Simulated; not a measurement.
# CaO: Seebeck coefficient of holes by r²SCAN and PBEsol

CaO (space group Fm3̄m, No. 225), a = 4.795 Å. The same cell, computed in the unnamed code with r²SCAN and PBEsol; rigid bands, constant relaxation time.

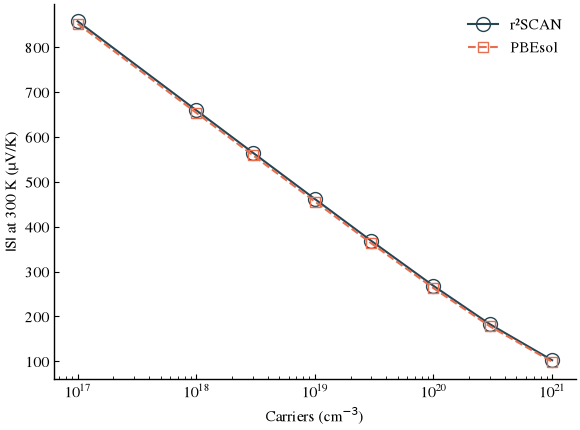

| functional | gap (eV) | |S| at 10²⁰ cm⁻³ (µV/K) |
| --- | --- | --- |
| r²SCAN | 4.20 | 268 |
| PBEsol | 3.55 | 263 |

The gap ranges from 3.55 to 4.20 eV, but |S| of holes at 10²⁰ cm⁻³ differs by only 5 µV/K: with one kind of carrier S depends on the shape of its own band edge, not on the gap. A crystal with so wide a gap can hardly be doped like this; the curves show what its bands alone would give.

Wall times in the study that this comes from, which may hold more runs than are used here (unnamed code, CaO, 2 atoms, cutoff 600 eV), all on 4 threads of Intel Xeon at 2.50GHz (Skylake/Cascade Lake), shared host:

| run | level | k-mesh | dense mesh | runs | wall time |
| --- | --- | --- | --- | --- | --- |
| SCF | r2SCAN | 6×6×6 | – | 1 | 1.5 s |
| cell relaxation | r2SCAN | 8×8×8 | – | 2 | 4.1 to 8.5 s each |
| SCF, dense-mesh levels and bands, from a saved state | r2SCAN | 8×8×8 | 18×18×18 | 1 | 4.5 s |
| SCF and states at listed k-points, from a saved state | r2SCAN | 8×8×8 | – | 1 | 3.8 s |
| SCF | PBEsol | 8×8×8 | – | 1 | 1.6 s |
| SCF, dense-mesh levels and bands, from a saved state | PBEsol | 8×8×8 | 18×18×18 | 1 | 3.9 s |
| SCF and states at listed k-points, from a saved state | PBEsol | 8×8×8 | – | 1 | 2.5 s |

Each time is that of one step. Some steps read the files of earlier runs, which need not all be listed here.
